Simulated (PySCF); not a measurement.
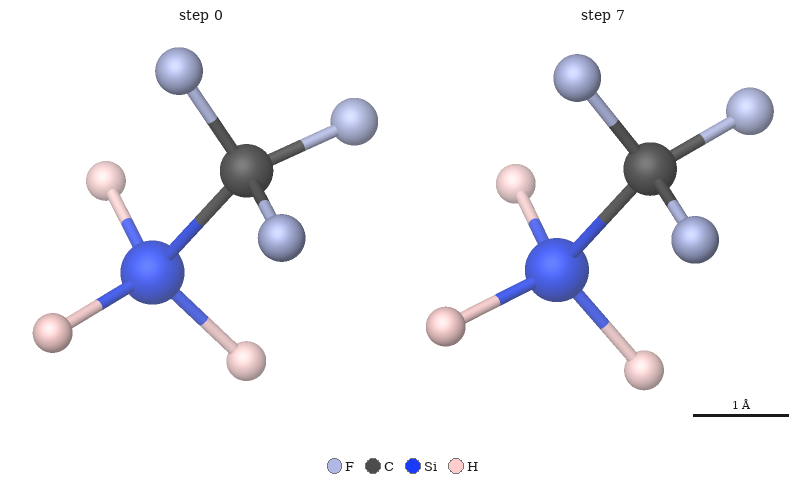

The structure of H₃SiCF₃ before (left) and after (right) a relaxation, at one scale.

Style: ball-and-stick. Shown from a free direction.

The start comes from GFN2-xTB.

These are results of PBE0-D3(BJ)/def2-SVP geometry optimisation, gas phase in PySCF, not measurements. 

What changed between the two?

Answer. The largest moves after the best rigid fit, 0.13 Å, are those of F atoms. By element the largest moves are F 0.13 Å, H 0.13 Å, Si 0.05 Å, C 0.04 Å. Some distances before and after: H–Si 1.458 → 1.488 Å, C–Si 1.949 → 1.933 Å, C–F 1.349 → 1.342 Å. Bond angles that change, for instance: C–Si–H 104.4° → 107.7°, C–Si–H 104.5° → 107.5°, H–Si–H 113.9° → 111.2°. After 7 geometry steps the energy has fallen by 0.071 eV. Largest force component: 1.3 eV/Å at the start, 0.019 eV/Å at the end. The forces were under the threshold at step 3 (counted from 0), but the run went on from there. The run took about 18 core-seconds on a shared host.
